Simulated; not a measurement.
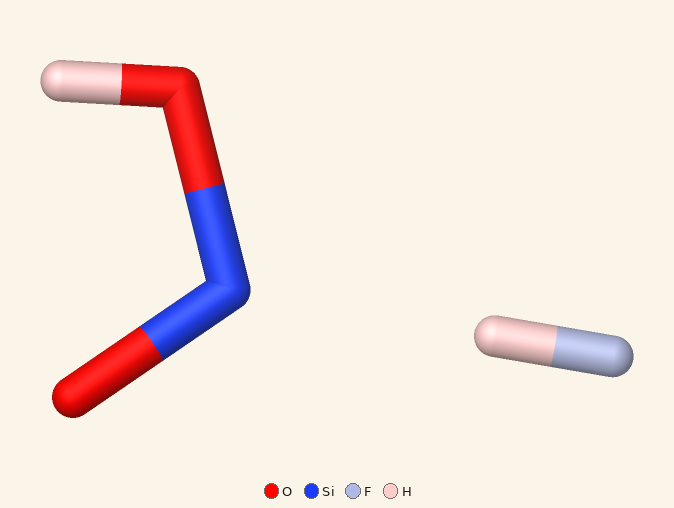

State: charge −1, singlet. The computed structure is the end point of a PBE0-D4/def2-TZVPD optimisation. No frequency run is at hand to confirm it as a minimum. Method: RKS PBE0-D4/def2-TZVPPD.

Computed properties:

The species is FH₂O₂Si⁻.
- HOMO energy (Kohn–Sham orbital): −1.61 eV

Timing: the PBE0-D4/def2-TZVPPD run behind this (6 atoms in its input) needed 2.7 s on 2 threads of Arm Neoverse V2. The host was shared with other jobs. The program was a development build.
